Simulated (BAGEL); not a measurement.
**CHFO (formyl fluoride) at FCI/STO-3G (density fitting with qzvpp-jkfit)**

Aim: the vertical singlet–triplet gap of CHFO (formyl fluoride) at FCI/STO-3G (density fitting with qzvpp-jkfit), from 2 runs. 

Program for the calculation: BAGEL 1.2.2.

## (1) The structure to begin with

CHFO: 4 atoms, total charge 0, spin state singlet. SMILES: `O=CF`. Geometry: relaxed at GFN2-xTB.

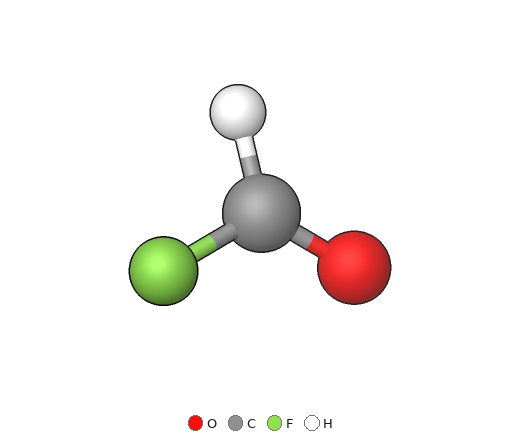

Viewed from a chosen angle; oxygen red, carbon grey, fluorine green, hydrogen white.

## (2) The energy at FCI/STO-3G (density fitting with qzvpp-jkfit)

Input file input.json:

```json
{ "bagel" : [

{
  "title" : "molecule",
  "basis" : "sto-3g",
  "df_basis" : "qzvpp-jkfit",
  "angstrom" : "true",
  "geometry" : [
    { "atom" : "O", "xyz" : [   -0.889680,    0.196020,    0.829980 ] },
    { "atom" : "C", "xyz" : [   -0.049740,    0.073340,    0.022930 ] },
    { "atom" : "F", "xyz" : [    0.584370,   -1.090860,   -0.181350 ] },
    { "atom" : "H", "xyz" : [    0.355050,    0.821510,   -0.671560 ] }
  ]
},
{ "title" : "hf" },
{ "title" : "fci", "nstate" : 1, "ncore" : 3 }

]}
```

Started as:

```bash
$ BAGEL_NUM_THREADS=1 BAGEL input.json > input.out
```

The program printed:

```text
* using 1 threads per process

  ===============================================================
  ===============================================================

  *** Geometry ***

  { "atom" : "O", "xyz" : [     -1.681252,      0.370424,      1.568435 ] },
  { "atom" : "C", "xyz" : [     -0.093995,      0.138593,      0.043331 ] },
  { "atom" : "F", "xyz" : [      1.104299,     -2.061427,     -0.342702 ] },
  { "atom" : "H", "xyz" : [      0.670947,      1.552429,     -1.269064 ] },

  Number of auxiliary basis functions:      247

  Since a DF basis is specified, we compute 2- and 3-index integrals:
    o Being stored without compression. Storage requirement is 0.001 GB

  Number of basis functions:       16
  Number of electrons      :       24

    * METHOD: MOLECULE                             0.03

  *** RHF ***

  === Nuclear Repulsion ===
    67.6421796645

      * DIIS with orbital gradients will be used.

  === RHF iteration (sto-3g) ===
      0       -209.66773742          0.04753104           0.00
      1       -209.78157231          0.02729739           0.00
      2       -209.82431894          0.00378757           0.00
      3       -209.82621663          0.00166232           0.00
      4       -209.82686017          0.00038808           0.00
      5       -209.82689453          0.00005017           0.00
      6       -209.82689499          0.00001435           0.00
      7       -209.82689502          0.00000183           0.00
      8       -209.82689502          0.00000072           0.00
      9       -209.82689502          0.00000015           0.00
     10       -209.82689502          0.00000003           0.00
     11       -209.82689502          0.00000001           0.00
    * SCF iteration converged.

    * Permanent dipole moment:
           (   -0.299926,    -0.275344,     0.408847) a.u.

    * METHOD: HF                                   0.04

  ---------------------------
        FCI calculation
  ---------------------------

  Performs exactly the same way as Knowles & Handy 1984 CPL

  o alpha-beta strings
      length:          1430
  o size of the space
      determinant space:  511225
      spin-adapted space: 143143

  o single displacement lists (alpha)
      length:         32175
  o single displacement lists (beta)
      length:         32175

     guess   0:   closed 111111111....        open .............

  === FCI iteration ===

      0  0      -209.82689502     7.84e-04      0.95
      1  0      -209.96178233     3.62e-04      0.99
      2  0      -209.98134128     1.71e-04      0.97
      3  0      -209.98568814     7.22e-05      1.02
      4  0      -209.98629375     3.45e-05      0.98
      5  0      -209.98644144     1.57e-05      1.01
      6  0      -209.98647280     7.92e-06      0.97
      7  0      -209.98648096     4.31e-06      0.97
      8  0      -209.98648302     2.16e-06      0.97
      9  0      -209.98648358     1.02e-06      1.00
     10  0      -209.98648368     4.74e-07      0.96
     11  0      -209.98648370     1.92e-07      1.01
     12  0      -209.98648371     8.23e-08      0.97
     13  0      -209.98648371     3.57e-08      1.00
     14  0      -209.98648371     1.66e-08      1.00
     15  0      -209.98648371     7.03e-09      0.97
     16  0      -209.98648371     3.32e-09      0.98
     17  0      -209.98648371     1.41e-09      1.00
     18  0      -209.98648371     5.99e-10      0.98
     19  0      -209.98648371     2.66e-10      1.01
    ** throwing out 1 trial vectors **
     20  0      -209.98648371     1.15e-10      0.98
    ** throwing out 1 trial vectors **
     21  0 *    -209.98648371     4.97e-11      0.93

     * ci vector, state   0, <S^2> = 0.0000
       222222222....    -0.9498321162
       2222222.22...     0.1351408985
       22222b2a22...     0.0611635622
       22222a2b22...     0.0611635622
       22222.2222...     0.0607591633

    * METHOD: FCI                                 21.89

  ===============================================================
```

Run time: 22 s. Hardware: 1 thread of Intel Xeon 6975P-C (Granite Rapids), shared host; peak memory 0.92 GiB.

## (3) The triplet, same level

Input file input.json:

```json
{ "bagel": [

{
  "title": "molecule",
  "basis": "sto-3g",
  "df_basis": "qzvpp-jkfit",
  "angstrom": "true",
  "geometry": [
    { "atom": "O", "xyz": [   -0.889680,    0.196020,    0.829980 ] },
    { "atom": "C", "xyz": [   -0.049740,    0.073340,    0.022930 ] },
    { "atom": "F", "xyz": [    0.584370,   -1.090860,   -0.181350 ] },
    { "atom": "H", "xyz": [    0.355050,    0.821510,   -0.671560 ] }
  ]
},
{ "title": "hf" },
{ "title": "fci", "nstate": 1, "ncore": 3, "nspin": 2 }

]}
```

Started as:

```bash
$ BAGEL_NUM_THREADS=1 BAGEL input.json > input.out
```

The program printed:

```text
* using 1 threads per process

  ===============================================================
  ===============================================================

  *** Geometry ***

  { "atom" : "O", "xyz" : [     -1.681252,      0.370424,      1.568435 ] },
  { "atom" : "C", "xyz" : [     -0.093995,      0.138593,      0.043331 ] },
  { "atom" : "F", "xyz" : [      1.104299,     -2.061427,     -0.342702 ] },
  { "atom" : "H", "xyz" : [      0.670947,      1.552429,     -1.269064 ] },

  Number of auxiliary basis functions:      247

  Since a DF basis is specified, we compute 2- and 3-index integrals:
    o Being stored without compression. Storage requirement is 0.001 GB

  Number of basis functions:       16
  Number of electrons      :       24

    * METHOD: MOLECULE                             0.03

  *** RHF ***

  === Nuclear Repulsion ===
    67.6421796645

      * DIIS with orbital gradients will be used.

  === RHF iteration (sto-3g) ===
      0       -209.66773742          0.04753104           0.00
      1       -209.78157231          0.02729739           0.00
      2       -209.82431894          0.00378757           0.00
      3       -209.82621663          0.00166232           0.00
      4       -209.82686017          0.00038808           0.00
      5       -209.82689453          0.00005017           0.00
      6       -209.82689499          0.00001435           0.00
      7       -209.82689502          0.00000183           0.00
      8       -209.82689502          0.00000072           0.00
      9       -209.82689502          0.00000015           0.00
     10       -209.82689502          0.00000003           0.00
     11       -209.82689502          0.00000001           0.00
    * SCF iteration converged.

    * Permanent dipole moment:
           (   -0.299926,    -0.275344,     0.408847) a.u.

    * METHOD: HF                                   0.04

  ---------------------------
        FCI calculation
  ---------------------------

  Performs exactly the same way as Knowles & Handy 1984 CPL

  o alpha-beta strings
      length:          1573
  o size of the space
      determinant space:  368082
      spin-adapted space: 234234

  o single displacement lists (alpha)
      length:         11440
  o single displacement lists (beta)
      length:         61776

     guess   0:   closed 11111111.....        open ........11...

  === FCI iteration ===

      0  0      -209.63480568     8.71e-04      0.73
      1  0      -209.76489841     4.09e-04      0.69
      2  0      -209.78614395     1.94e-04      0.69
      3  0      -209.79044655     9.31e-05      0.70
      4  0      -209.79144450     4.40e-05      0.69
      5  0      -209.79172390     2.78e-05      0.69
      6  0      -209.79182270     1.72e-05      0.71
      7  0      -209.79186439     1.14e-05      0.70
      8  0      -209.79187958     7.42e-06      0.71
      9  0      -209.79188600     4.50e-06      0.74
     10  0      -209.79188804     2.49e-06      0.71
     11  0      -209.79188855     1.21e-06      0.72
     12  0      -209.79188867     5.35e-07      0.75
     13  0      -209.79188870     2.55e-07      0.71
     14  0      -209.79188870     1.17e-07      0.73
     15  0      -209.79188870     5.24e-08      0.76
     16  0      -209.79188870     2.46e-08      0.75
     17  0      -209.79188870     1.32e-08      0.72
     18  0      -209.79188870     6.86e-09      0.72
     19  0      -209.79188870     3.77e-09      0.75
    ** throwing out 1 trial vectors **
     20  0      -209.79188870     2.08e-09      0.73
    ** throwing out 1 trial vectors **
     21  0      -209.79188870     1.04e-09      0.75
    ** throwing out 1 trial vectors **
     22  0      -209.79188870     4.95e-10      0.74
    ** throwing out 1 trial vectors **
     23  0      -209.79188870     2.36e-10      0.74
    ** throwing out 1 trial vectors **
     24  0      -209.79188870     1.11e-10      0.74
    ** throwing out 1 trial vectors **
     25  0 *    -209.79188870     5.37e-11      0.67

     * ci vector, state   0, <S^2> = 2.0000
       22222222aa...     0.9235133969
       222a22222a...     0.1622355702
       222222a22a...    -0.1415196753
       2222222aa2...     0.1319306234
       222a222a22...    -0.0854389822
       2222a2222a...    -0.0803687565
       22222a22a2...     0.0746948616
       222a2222ba.a.     0.0546282610

    * METHOD: FCI                                 18.97

  ===============================================================
```

It took 19 s on 1 thread of Intel Xeon 6975P-C (Granite Rapids), shared host; peak memory 0.68 GiB.

## (4) What came out

Level: FCI/STO-3G (density fitting with qzvpp-jkfit), 3 core orbitals frozen.

| quantity | value |
| --- | --- |
| singlet: total energy | -209.98648 Eh |
| triplet: total energy | -209.79189 Eh |
| vertical energy of the triplet above the singlet | 5.295 eV |

At this shape the triplet lies 5.30 eV (122 kcal/mol) above the singlet. In a minimal basis such a difference can be off by several eV, whatever the method.
